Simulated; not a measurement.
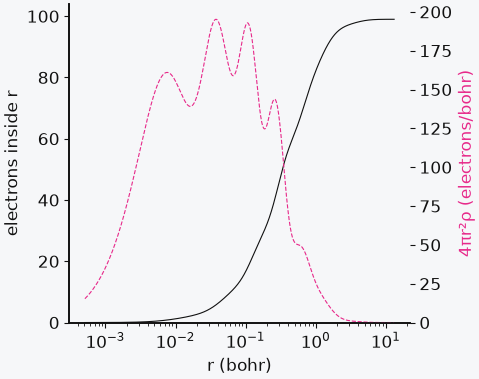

A free Es atom; electrons: [Rn] 5f11 7s2 (5f5/2: 6, 5f7/2: 5). The calculation used the in-house radial solver at this level: Dirac Kohn-Sham, OLYP, spin-unpolarised, spherical densities, point nucleus.

The plot shows the number of electrons inside radius r (solid) and the radial density 4πr²ρ (dashed).

### Read the plot.

The count levels off at 99 electrons. Half of them lie within 0.330 bohr, 90 % within 1.36 bohr and 99 % within 3.86 bohr. The radial density has minima at 0.0162, 0.0664 and 0.186 bohr, where the count stands at 2.1, 10.8 and 30.3; these part the shells that the density resolves.

Run time: the run behind this needed 0.26 s of wall time on one thread of Intel Xeon Platinum 8488C. The host was shared with other jobs.
